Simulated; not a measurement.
## Run report: TaH3ClOF3, nudged elastic band

The run: nudged elastic band of TaH3ClOF3. Method and program: RHF/def2-SVP.

The run did not end well. One setting was made poor on purpose. It belongs to a series of runs on one base structure; here: band between the two ends.

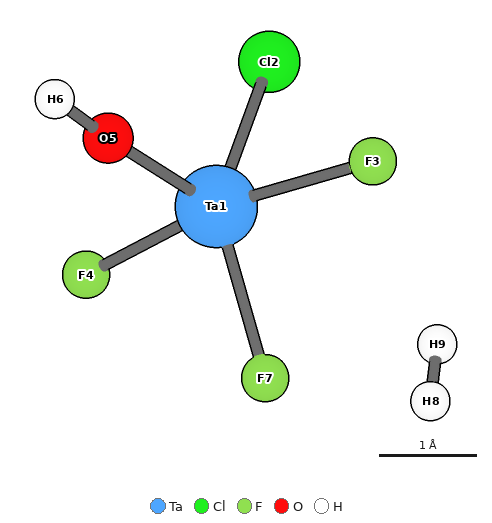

Figure 1. The starting structure (ball-and-stick view, seen at a tilt; atoms are numbered from 1 in the order of the input). Sticks mark near contacts. Bond lengths as drawn: Cl–Ta 2.33 Å, F–Ta 1.86 to 1.88 Å, H–H 0.75 Å, H–O 0.94 Å and O–Ta 1.83 Å.

What the run reported

```tsv
quantity	value
outcome	not converged
highest image above the start (band not converged)	2.480 eV
highest image above the end	1.397 eV
hardware	2 threads of Intel Xeon (Granite Rapids), 32 GiB of memory available, shared host
wall time	40 s (CPU time 75 s)
peak memory	0.29 GiB
```

Diagnosis

The run did not converge: “NEB band did not converge after 3 iterations: max|band force component| = 2.02e0 eV/Å (threshold 5.0e-2); raise `neb.max_iterations` in a new run, which can start from the last band evaluated (`neb.initial_path`, with `crystal.atoms` and `neb.final_atoms` set to its first and last images), add images, or start from endpoints closer to local minima …” Its last values aren't those of a finished run. A deliberately poor setting: few iterations.

Input
```yaml
crystal:
  periodic: [false, false, false]
  atoms:
    - { symbol: Ta, position_ang: [-0.091832, 0.330585, 0.244563] }
    - { symbol: Cl, position_ang: [2.188756, 0.801657, 0.344216] }
    - { symbol: F, position_ang: [-0.115202, 0.315709, 2.127595] }
    - { symbol: F, position_ang: [0.119837, -0.057279, -1.585756] }
    - { symbol: O, position_ang: [-1.137686, 1.8131, 0.03014] }
    - { symbol: H, position_ang: [-1.651815, 2.599974, -0.04908] }
    - { symbol: F, position_ang: [-1.022169, -1.281994, 0.347951] }
    - { symbol: H, position_ang: [1.369288, -2.993938, 0.679826] }
    - { symbol: H, position_ang: [2.046223, -2.678613, 0.689744] }
basis:
  gaussian: { orbitals: def2-SVP }
hamiltonian:
  xc: hf
neb:
  order_check: false
  images: 7
  f_tol: 0.05
  max_iterations: 3
  final_atoms:
    - { symbol: Ta, position_ang: [-0.84630766, -0.44151925, 0.28305099] }
    - { symbol: Cl, position_ang: [3.45108475, 0.47990594, 0.44974006] }
    - { symbol: F, position_ang: [-0.91853885, -0.51016092, 2.16608454] }
    - { symbol: F, position_ang: [-0.64875629, -0.87743867, -1.54096342] }
    - { symbol: O, position_ang: [-0.39201893, 1.33880899, 0.13978191] }
    - { symbol: H, position_ang: [-0.29997871, 2.27229491, 0.05113561] }
    - { symbol: F, position_ang: [-2.57426863, -1.15776989, 0.22829798] }
    - { symbol: H, position_ang: [0.54903179, -1.46958288, 0.48651485] }
    - { symbol: H, position_ang: [3.38515252, -0.78533723, 0.56555648] }
  initial_path:
    images:
      - { positions_ang: [[-0.091832, 0.330585, 0.244563], [2.188756, 0.801657, 0.344216], [-0.115202, 0.315709, 2.127595], [0.119837, -0.057279, -1.585756], [-1.137686, 1.8131, 0.03014], [-1.651815, 2.599974, -0.04908], [-1.022169, -1.281994, 0.347951], [1.369288, -2.993938, 0.679826], [2.046223, -2.678613, 0.689744]] }
      - { positions_ang: [[-0.06532686, 0.24847851, 0.18160648], [2.3494257, 0.60094155, 0.28748334], [-0.10416766, 0.23435087, 2.07590036], [0.11473819, -0.03944885, -1.67315265], [-1.10156857, 1.79798235, 0.01235021], [-1.61575334, 2.41554449, 0.16848836], [-1.00447834, -1.37850975, 0.2459003], [1.18379354, -2.66841147, 0.77781058], [1.94873734, -2.36172671, 0.75281203]] }
      - { positions_ang: [[-0.03882172, 0.16637202, 0.11864996], [2.5100954, 0.40022611, 0.23075067], [-0.09313332, 0.15299274, 2.02420573], [0.10963938, -0.0216187, -1.76054931], [-1.06545113, 1.78286471, -0.00543958], [-1.57969167, 2.23111498, 0.38605672], [-0.98678768, -1.4750255, 0.14384959], [0.99829908, -2.34288494, 0.87579515], [1.85125167, -2.04484042, 0.81588006]] }
      - { positions_ang: [[-0.01231658, 0.08426553, 0.05569344], [2.6707651, 0.19951066, 0.17401801], [-0.08209898, 0.07163461, 1.97251109], [0.10454057, -0.00378855, -1.84794596], [-1.0293337, 1.76774706, -0.02322937], [-1.54363001, 2.04668547, 0.60362508], [-0.96909702, -1.57154124, 0.04179889], [0.81280462, -2.0173584, 0.97377973], [1.75376601, -1.72795414, 0.8789481]] }
      - { positions_ang: [[0.01418856, 0.00215904, -0.00726308], [2.8314348, -0.00120479, 0.11728535], [-0.07106464, -0.00972352, 1.92081645], [0.09944175, 0.01404161, -1.93534262], [-0.99321627, 1.75262942, -0.04101916], [-1.50756835, 1.86225595, 0.82119345], [-0.95140636, -1.66805699, -0.06025182], [0.62731016, -1.69183187, 1.07176431], [1.65628034, -1.41106785, 0.94201613]] }
      - { positions_ang: [[-0.2009355, -0.10876053, 0.06531544], [2.98634729, 0.11907289, 0.20039903], [-0.28293319, -0.13483287, 1.98213348], [-0.08760776, -0.20882846, -1.83674782], [-0.84291693, 1.64917431, 0.00418111], [-1.20567094, 1.96476569, 0.62867899], [-1.35712193, -1.54048522, 0.01188563], [0.60774057, -1.63626962, 0.92545194], [2.08849839, -1.25463519, 0.84790122]] }
      - { positions_ang: [[-0.41605955, -0.2196801, 0.13789395], [3.14125978, 0.23935058, 0.2835127], [-0.49480175, -0.25994222, 2.0434505], [-0.27465727, -0.43169853, -1.73815302], [-0.6926176, 1.5457192, 0.04938138], [-0.90377353, 2.06727543, 0.43616453], [-1.7628375, -1.41291344, 0.08402308], [0.58817098, -1.58070737, 0.77913958], [2.52071643, -1.09820254, 0.75378631]] }
      - { positions_ang: [[-0.63118361, -0.33059968, 0.21047247], [3.29617226, 0.35962826, 0.36662638], [-0.7066703, -0.38505157, 2.10476752], [-0.46170678, -0.6545686, -1.63955822], [-0.54231826, 1.4422641, 0.09458164], [-0.60187612, 2.16978517, 0.24365007], [-2.16855307, -1.28534166, 0.15616053], [0.56860139, -1.52514512, 0.63282722], [2.95293447, -0.94176988, 0.6596714]] }
      - { positions_ang: [[-0.84630766, -0.44151925, 0.28305099], [3.45108475, 0.47990594, 0.44974006], [-0.91853885, -0.51016092, 2.16608454], [-0.64875629, -0.87743867, -1.54096342], [-0.39201893, 1.33880899, 0.13978191], [-0.29997871, 2.27229491, 0.05113561], [-2.57426863, -1.15776989, 0.22829798], [0.54903179, -1.46958288, 0.48651485], [3.38515252, -0.78533723, 0.56555648]] }
```

Command:
```bash
dft run input.yaml --threads 2 --pin off --max-ram 3072MiB --backend cpu --events-out ev --progress --plain --runs-dir out
```

Output
```
Engine: dft, x86_64-unknown-linux-gnu
Functional definition: HF
  exchange = exact_x
  correlation = 0
1237 factors; integrals over basis functions are off by at most 3.8e-4 eV
mean field evaluation 1: about -24228.0004 eV, gradient 6.3e1 eV
mean field evaluation 2: about -24228.1569 eV, gradient 6.3e1 eV
mean field evaluation 4: about -24235.4773 eV, gradient 2.6e0 eV
mean field evaluation 8: about -24235.5337 eV, gradient 2.7e-1 eV
mean field -24235.53405870 eV, -890.6394492222 hartree, gradient 8.4e-6 eV, S^2 0.000000; 0 other end points of the search recorded, 0 dependent functions left out
the calculation of the forces begins
reference -24235.53405870 eV, -890.6394492222 hartree; 34, 34 occupied and 87, 87 virtual orbitals, 1237 factors
1241 factors; integrals over basis functions are off by at most 1.0e-3 eV
mean field evaluation 16: about -24227.0896 eV, gradient 6.2e1 eV
mean field -24234.45132278 eV, -890.5996594110 hartree, gradient 2.2e-5 eV, S^2 0.000000; 0 other end points of the search recorded, 0 dependent functions left out
[... from here on the field's lines of each further geometry are left out, up to the last ...]
NEB iter   1: max|band force component| = 3.392e1 eV/Å  barrier→ = 7.5501 eV  barrier← = 6.4674 eV  Δτ_max = 0.2000 Å  (362 SCF iters)
NEB iter   2: max|band force component| = 5.047e0 eV/Å  barrier→ = 3.1199 eV  barrier← = 2.0372 eV  Δτ_max = 0.2000 Å  (301 SCF iters)
the calculation of the forces begins
reference -24233.94341835 eV, -890.5809942675 hartree; 34, 34 occupied and 87, 87 virtual orbitals, 1241 factors
these checks for a lower state are left out or cut short: starts, cluster_reference, orbital_swaps, neighbouring_geometries, increment
1241 factors; integrals over basis functions are off by at most 9.7e-4 eV
mean field -24234.36733027 eV, -890.5965727431 hartree, gradient 1.6e-5 eV, S^2 0.000000; 0 other end points of the search recorded, 0 dependent functions left out
the calculation of the forces begins
reference -24234.36733027 eV, -890.5965727431 hartree; 34, 34 occupied and 87, 87 virtual orbitals, 1241 factors
NEB iter   3: max|band force component| = 2.020e0 eV/Å  barrier→ = 2.4802 eV  barrier← = 1.3975 eV  Δτ_max = 0.2000 Å  (276 SCF iters)
```

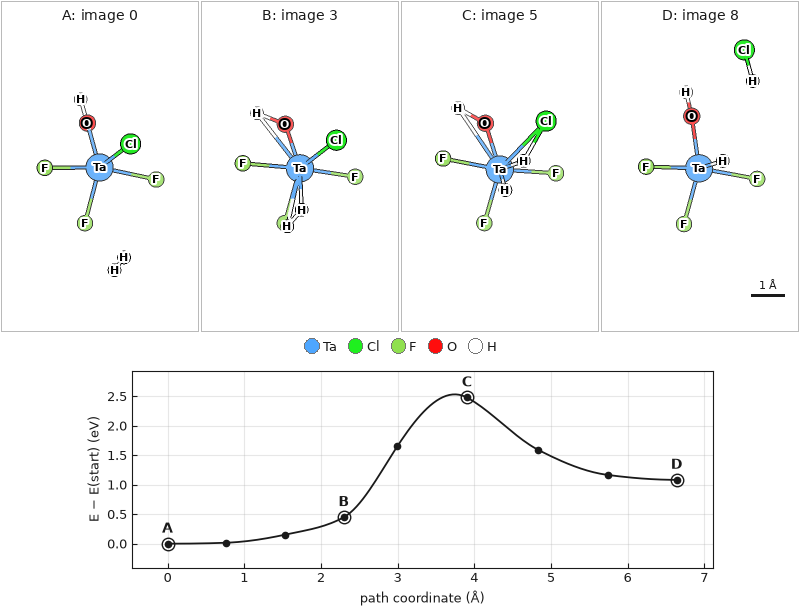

Figure 2. Images of the last band (counted from 0; ball-and-stick, seen at a tilt) above the energy along the path; the line is a cubic interpolation that uses the forces. The highest image is number 5, 2.480 eV above the start and 1.397 eV above the end; the end lies 1.083 eV above the start. The path is 6.64 Å long. The band had not converged after 3 iterations.

```
Unfinished report: {"positions_ang":[[-0.20023417445190286,-0.2998363777385197,0.11070385580620419],[2.7707956814569616,0.0389157949361633,0.239977449106228],[-0.4586486945056941,-0.05127278369334423,1.9763327376904778],[0.10131326889979701,-0.32691627657953815,-1.7397596954333288],[-0.7732415826500513,1.5011292187989416,0.014672895278775293],[-1.0487263299676393,2.0357599390120034,0.7525498353758916],[-1.5884667041157197,-1.485276333227678,-0.02681448599893975],[0.9688673249979369,-1.5743495828481684,0.8231721038767972],[1.9337412103363114,-0.9889525986598602,0.6783643242978942]],"unchecked":["starts","cluster_reference","orbital_swaps","neighbouring_geometries","increment"],"mean_field":{"relativity":"none","state":{"energy":{"ev":-24233.053845885133,"hartree":-890.548303082428},"converged":true,"gradient_ev":0.00002114916477796205,"stability":{"kind":"minimum","curvature_ev":33.614740470923195},"curvature_floor_ev":0.00030000000000000003,"spin_squared":-2.842170943040401e-14},"others":[],"fillings":{"estimated":0,"unestimated":0,"tried":0,"untried":0,"excluded_magnetic_sites":0},"n_dropped_functions":0,"n_trapped_functions":0,"passes":{"evaluations":5,"products":34},"factors":{"origin":"Cholesky decomposition","count":1240,"bound_ev":0.0009753505087135621},"gradient_stop_ev":0.00009,"reference_kind":"stationary","symmetry":{"irreps":["A"],"axes":[[0.9996853680343204,0.01711050446054299,0.018341089803801527],[-0.01771743449244389,0.9992831336844786,0.03345610928865864],[-0.017755490787115216,-0.03377053998434804,0.9992718815097693]],"occupied":[{"A":34},{"A":34}]},"held":{"pivots":1237,"left_out":0,"joined":3},"density_repulsion":{"missed_ev":0.00002165510593785955,"excess_ev":4.9501218471439643e-8,"most_excess_ev":0.0001836,"are_drawn_again":false,"n_first_factors":1240,"energy_change_ev":0.0,"n_dropped_ends":0}},"factors":{"origin":"Cholesky decomposition","count":1240,"bound_ev":0.0009753505087135621},"n_frozen":0,"n_occupied":[34,34],"n_virtual":[87,87],"reference":{"ev":-24233.053845885133,"hartree":-890.548303082428},"total":{"ev":-24233.053845885133,"hartree":-890.548303082428},"forces_ev_per_angstrom":[[-0.18526127424018232,0.10157305465058077,0.16705850099496192],[-0.3383459030628463,0.3384019652191638,0.015789385445607484],[0.15633296688381984,-0.08209121928909095,-0.03833198633023306],[0.3882834803323712,-0.2734973482939355,0.22361725362172033],[0.12060782500967936,-0.1621597602652062,0.2851434447158941],[0.1582604812497118,0.05284610700439889,-0.22683438218500582],[-0.37225498417189373,-0.007850254065467115,-0.03565649760165391],[-0.6334099662678465,-0.19661824858367116,-0.2602097668875383],[0.7057873742695802,0.22939570362466558,-0.13057595177194736]],"charge_distribution":{"dipole_moment_e_ang":[-0.03374417503310283,0.13370060053731003,0.2167771203967547],"mulliken_charges_e":[2.059214572190621,-0.26350189611759234,-0.51315717709927,-0.47917362416805354,-0.5553259945273634,0.2611142599269556,-0.4231245574134537,-0.3406895580175784,0.25464397522571913],"lowdin_charges_e":[-0.09334565207586465,0.17136593459190053,-0.06978536803159585,-0.038246006408327204,0.08850666549333397,0.015472644791208467,0.014331652120960214,-0.1039554071117823,0.01565553663015362]},"n_threads":2,"memory_gib":2.556818182580173,"seconds":{"hamiltonian":1.825520649,"orbitals":0.0,"second_order":0.0,"solver_start":0.0,"cycles":0.0,"cycle":0.0,"perturbative":0.0,"full_ci_increment":0.0,"forces":0.0}}
this run last wrote the band of iteration 3 to [file]
Error: NEB band did not converge after 3 iterations: max|band force component| = 2.02e0 eV/Å (threshold 5.0e-2); raise `neb.max_iterations` in a new run, which can start from the last band evaluated (`neb.initial_path`, with `crystal.atoms` and `neb.final_atoms` set to its first and last images), add images, or start from endpoints closer to local minima. Where this run's directory can be resumed (`checkpoint.write`), a resume goes on for up to `neb.max_iterations` more; to start a new run from the last band, take its images' positions from the `neb_iteration` event of iteration 3 (`data.images[].positions_ang`), in the event stream of the run that computed that iteration (not this run's, if it was resumed behind it). With `checkpoint.write`, `steps/00-neb/state/checkpoint.json` in the run directory holds the last saved band, under `neb.evaluated.images[].positions_ang` (a band under a hybrid functional on support functions is neither saved nor resumed: `neb.initial_path` says where its path is): check the last entry of `neb.iterations` there, which is earlier than 3 if that iteration was not saved or its write failed. If the band's step has no `state` directory and holds `state.next`, a write was cut short, and the file is under `state.next` instead (behind a loss of power it can be under `state.prev`)
this run wrote the band of iteration 3 to [file] as well, whether or not its events were kept: a new run's `neb.initial_path` can list its `images[].positions_ang`
a run's events are kept only if it was started with --events-out <file>, and are in that file
```

The last band as extended XYZ (Å, eV, eV/Å)
```
9
Properties=species:S:1:pos:R:3:forces:R:3 image=0 energy=-24235.53406
Ta   -0.0918    0.3306    0.2446   -0.0124  -0.0101   0.0019
Cl    2.1888    0.8017    0.3442    0.0046   0.0033  -0.0044
F    -0.1152    0.3157    2.1276   -0.0020   0.0013   0.0015
F     0.1198   -0.0573   -1.5858    0.0046   0.0024  -0.0019
O    -1.1377    1.8131    0.0301    0.0228   0.0044   0.0040
H    -1.6518    2.6000   -0.0491   -0.0169   0.0033  -0.0028
F    -1.0222   -1.2820    0.3480   -0.0011  -0.0026   0.0017
H     1.3693   -2.9939    0.6798   -0.0018  -0.0017  -0.0001
H     2.0462   -2.6786    0.6897    0.0021  -0.0005   0.0002
9
Properties=species:S:1:pos:R:3:forces:R:3 image=1 energy=-24235.51748
Ta   -0.0376    0.2741    0.1050    0.0177   0.0925   0.0558
Cl    2.2573    0.7266    0.1685   -0.1859  -0.0350   0.0345
F    -0.0524    0.1514    1.9878    0.0753  -0.0159  -0.0842
F     0.1013    0.0351   -1.7587   -0.0201   0.0144   0.0909
O    -1.0753    1.7831    0.0488    0.1239  -0.1884  -0.1118
H    -1.6606    2.4806    0.2906   -0.0734   0.1196   0.0324
F    -0.9728   -1.3404    0.1234    0.0369   0.0562  -0.0154
H     1.2281   -2.7812    0.9397    0.2211   0.0670  -0.0081
H     1.9174   -2.4801    0.9239   -0.1954  -0.1103   0.0058
9
Properties=species:S:1:pos:R:3:forces:R:3 image=2 energy=-24235.37977
Ta    0.0279    0.1629    0.0542    0.2244   0.4827   0.0569
Cl    2.3661    0.5764    0.1154   -0.6410  -0.0427   0.0611
F    -0.0467    0.1074    1.9381    0.1161  -0.0585  -0.0262
F     0.1578   -0.0078   -1.8117   -0.0212  -0.0620   0.0222
O    -0.9907    1.7044    0.0043    0.4998  -0.6027  -0.4487
H    -1.5692    2.2259    0.5256   -0.3378   0.4028   0.3433
F    -1.0020   -1.3910    0.0531    0.0310   0.0740  -0.0327
H     1.0841   -2.5137    1.0211    0.9562   0.7927  -0.1778
H     1.6780   -2.0153    0.9290   -0.8274  -0.9863   0.2020
9
Properties=species:S:1:pos:R:3:forces:R:3 image=3 energy=-24235.08391
Ta    0.0678    0.0280    0.0519    0.0352   0.8723  -0.2578
Cl    2.4274    0.4129    0.0817   -0.5634   0.3240   0.1049
F    -0.1660    0.0619    1.9219    0.1844   0.0043   0.2329
F     0.1982   -0.0917   -1.8093   -0.0495  -0.0678  -0.1622
O    -0.9191    1.6238   -0.0256    0.8457  -1.0491  -0.6917
H    -1.3629    1.9957    0.7088   -0.4590   0.5330   0.6462
F    -1.0732   -1.4481   -0.0168    0.0336   0.0077   0.0300
H     0.9291   -2.0633    1.0260    1.3620   0.5289  -0.2469
H     1.6042   -1.6701    0.8907   -1.3890  -1.1532   0.3445
9
Properties=species:S:1:pos:R:3:forces:R:3 image=4 energy=-24233.88120
Ta    0.0404   -0.0631    0.0711   -0.0025   1.0976  -0.5755
Cl    2.6113    0.0987    0.1132   -1.1330   1.3276  -0.3447
F    -0.3456    0.0335    1.9248    0.3019   0.0474  -0.0043
F     0.2149   -0.1593   -1.7860   -0.0104   0.1517   0.0754
O    -0.9267    1.6182   -0.0070    0.7297  -1.6363   1.0797
H    -1.3095    1.9032    0.8384    0.3332  -0.0601  -1.0842
F    -1.1063   -1.5509   -0.0804    0.3820   0.8562   0.1502
H     0.9038   -1.7013    0.9603    1.2982  -0.2225   0.0516
H     1.6232   -1.3299    0.7947   -1.8990  -1.5616   0.6519
9
Properties=species:S:1:pos:R:3:forces:R:3 image=5 energy=-24233.05385
Ta   -0.2002   -0.2998    0.1107   -0.1853   0.1016   0.1671
Cl    2.7708    0.0389    0.2400   -0.3383   0.3384   0.0158
F    -0.4586   -0.0513    1.9763    0.1563  -0.0821  -0.0383
F     0.1013   -0.3269   -1.7398    0.3883  -0.2735   0.2236
O    -0.7732    1.5011    0.0147    0.1206  -0.1622   0.2851
H    -1.0487    2.0358    0.7526    0.1583   0.0528  -0.2268
F    -1.5885   -1.4853   -0.0268   -0.3723  -0.0078  -0.0357
H     0.9689   -1.5743    0.8232   -0.6334  -0.1966  -0.2602
H     1.9337   -0.9890    0.6784    0.7058   0.2294  -0.1306
9
Properties=species:S:1:pos:R:3:forces:R:3 image=6 energy=-24233.94342
Ta   -0.4673   -0.4177    0.1743   -0.1686   0.5064   0.1764
Cl    3.0182    0.1528    0.2902    0.1467   0.2052   0.0123
F    -0.6085   -0.1306    2.0423    0.0835  -0.4729   0.0312
F    -0.0942   -0.5432   -1.6655    0.2011  -0.2733   0.2422
O    -0.6085    1.4472    0.0502    0.5910  -1.5157  -1.4956
H    -0.8157    2.1685    0.5749   -0.2940   1.5742   1.2321
F    -2.0162   -1.3901    0.0767   -0.5154  -0.3013  -0.0040
H     0.8748   -1.5318    0.6014   -0.4522   0.2480  -0.2085
H     2.4227   -0.9058    0.6849    0.4079   0.0295   0.0139
9
Properties=species:S:1:pos:R:3:forces:R:3 image=7 energy=-24234.36733
Ta   -0.6832   -0.4266    0.2432   -0.0733  -0.0318   0.0670
Cl    3.2756    0.3001    0.2921   -0.0405  -0.1143   0.0524
F    -0.7842   -0.3784    2.1296   -0.0630  -0.1048  -0.0371
F    -0.3062   -0.7384   -1.5785   -0.0125  -0.1099   0.1098
O    -0.4975    1.4102    0.1163    0.0392   0.8061   0.1100
H    -0.5513    2.3464    0.3005    0.0945  -0.7784  -0.1380
F    -2.3049   -1.3248    0.1328   -0.1364  -0.0009  -0.0164
H     0.6866   -1.4763    0.5640    0.0567   0.2026  -0.1060
H     2.8706   -0.8631    0.6292    0.1354   0.1314  -0.0418
9
Properties=species:S:1:pos:R:3:forces:R:3 image=8 energy=-24234.45132
Ta   -0.8463   -0.4415    0.2831    0.0153   0.0138  -0.0007
Cl    3.4511    0.4799    0.4497    0.0003   0.0026  -0.0001
F    -0.9185   -0.5102    2.1661    0.0013  -0.0012  -0.0119
F    -0.6488   -0.8774   -1.5410   -0.0007   0.0006   0.0126
O    -0.3920    1.3388    0.1398   -0.0091  -0.0096   0.0009
H    -0.3000    2.2723    0.0511    0.0024  -0.0019   0.0002
F    -2.5743   -1.1578    0.2283   -0.0051  -0.0043  -0.0005
H     0.5490   -1.4696    0.4865   -0.0042   0.0050  -0.0009
H     3.3852   -0.7853    0.5656   -0.0001  -0.0051   0.0002
```
